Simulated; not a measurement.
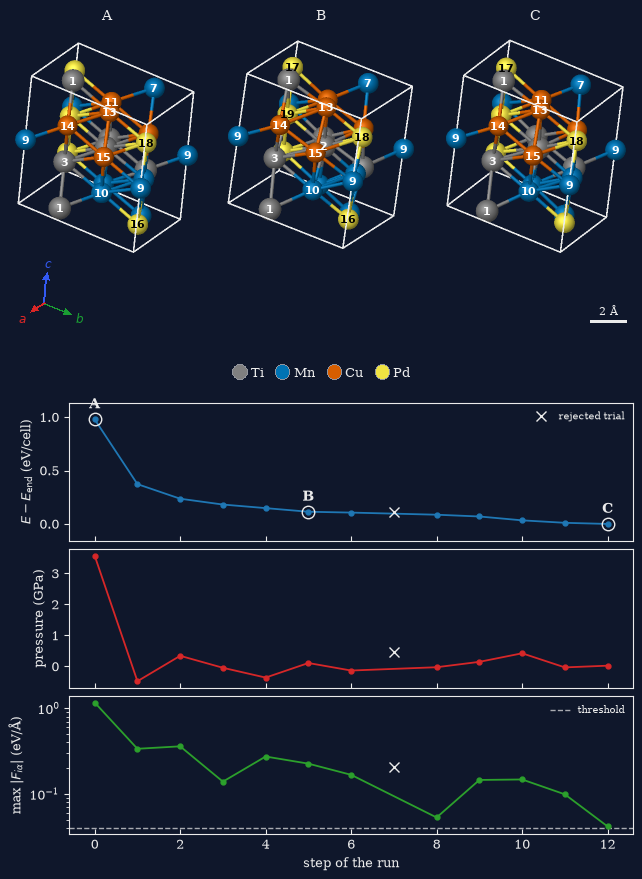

Frames of a relaxation of crystalline TiMnCuPd (a generated structure, set up in P1) (coarse preliminary run), marked on the history of the run. The picture is a ball-and-stick view of the cell of the calculation (origin shifted), seen slightly off an axis.

Case: elements placed on the fcc lattice at random.

All numbers below come from DFT PBE, scalar-relativistic, plane waves, PAW.

The input:
```yaml
crystal:
  lattice:
    - [-5.74561734, 3.83041156, 1.91520578]
    - [5.74561734, 3.83041156, -1.91520578]
    - [-1.91520578, -3.83041156, -5.74561734]
  atoms:
    - { symbol: Ti, position: [0.6044554424, 0.2039360701, 0.7969664657] }
    - { symbol: Ti, position: [0.3487679147, 0.4436216328, 0.2965192047] }
    - { symbol: Ti, position: [0.4532901684, 0.1494070821, 0.1006248796] }
    - { symbol: Ti, position: [0.8997357214, 0.3028423628, 0.1962590502] }
    - { symbol: Ti, position: [0.9511066452, 0.6506171177, 0.0975970346] }
    - { symbol: Mn, position: [0.0461922931, 0.3467482931, 0.8993807851], spin: -4.0 }
    - { symbol: Mn, position: [0.1027064666, 0.7059874414, 0.8007007981], spin: 4.0 }
    - { symbol: Mn, position: [0.3938122054, 0.8023437647, 0.2002581835], spin: 4.0 }
    - { symbol: Mn, position: [0.8502760418, 0.9488906469, 0.2999244991], spin: 4.0 }
    - { symbol: Mn, position: [0.501772851, 0.5012683855, 0.0035975867], spin: -4.0 }
    - { symbol: Cu, position: [0.2036716032, 0.3978667258, 0.6003718557] }
    - { symbol: Cu, position: [0.2482240786, 0.7497297936, 0.496960567] }
    - { symbol: Cu, position: [0.6473851259, 0.549786898, 0.692530492] }
    - { symbol: Cu, position: [0.7482053956, 0.2495171354, 0.4990049802] }
    - { symbol: Cu, position: [0.8006590353, 0.5962748817, 0.3981801862] }
    - { symbol: Pd, position: [0.5513666318, 0.8479849454, 0.9008670578] }
    - { symbol: Pd, position: [0.1519897757, 0.0457198976, 0.6984106434] }
    - { symbol: Pd, position: [0.7019612747, 0.9006539294, 0.5999816967] }
    - { symbol: Pd, position: [0.2942133759, 0.0982907529, 0.3961505558] }
    - { symbol: Pd, position: [0.9984426497, 0.001348705, 0.9993312024] }
  symmetry: { detect: false }
basis:
  ecutwfc: 420
kpoints:
  mp_grid: { grid: [2, 2, 2], shift: [0.5, 0.5, 0.5] }
hamiltonian:
  xc: pbe
scf:
  occupations: { method: gaussian, width: 0.1 }
  lower_state_search: "off"
output:
  forces: true
  stress: true
  eigenvalues: true
  populations: true
magnetization:
  spin_polarized: true
relax:
  adjacent_minimum: "off"
  f_tol: 0.04
  max_steps: 50
  cell: { stress_tol: 0.3 }
```

Command:
```bash
dft run input.yaml --threads 4 --pin off --max-ram 9216MiB --backend cpu --events-out ev --progress --plain --runs-dir out
```

> Describe the path.

The run was cut off at its time limit before the relaxation converged, so the last structure is only a point on the way. The atom that moves furthest relative to the cell is Ti2 (0.24 Å roughly along [1 3 0]). Largest moves by element: Ti 0.24 Å, Mn 0.23 Å, Pd 0.13 Å, Cu 0.07 Å. Cell: a 7.166 → 7.144 Å (−0.3 %), b 7.166 → 7.004 Å (−2.3 %), c 7.166 → 7.341 Å (+2.4 %), α 106.6° → 104.8°, β 106.6° → 108.1°, γ 115.4° → 114.4°. Volume +1.4 %. Among the contacts that change: Mn6–Mn7 2.757 → 2.478 Å, Ti2–Pd20 2.674 → 2.940 Å, Ti2–Mn8 2.760 → 2.499 Å, Ti1–Ti3 2.744 → 2.984 Å. The space group stays P1 (No. 1). The energy falls by 0.980 eV per cell of the calculation in 11 accepted moves (12 points after the start). Largest force component: 1.2 eV/Å at the start, 0.042 eV/Å at the end. Pressure: 3.57 GPa at the start and 0.02 GPa at the end. The line search rejected the trial step at point 7 of the run. The program noted that the starting moments weren't kept. Cost: 12 min on 4 threads of Intel(R) Xeon(R) Platinum 8488C (Sapphire Rapids), on a shared host, peak memory 1.6 GiB. From step 0 to 5: Ti and Mn atoms move most (0.27 Å), volume +0.9 %, energy −0.865 eV per cell of the calculation. From step 5 to 12: Mn8 moves most (0.20 Å), volume +0.5 %, energy −0.114 eV per cell of the calculation.

Limits of the set-up: the k-point mesh is coarse for a cell with partly filled bands.
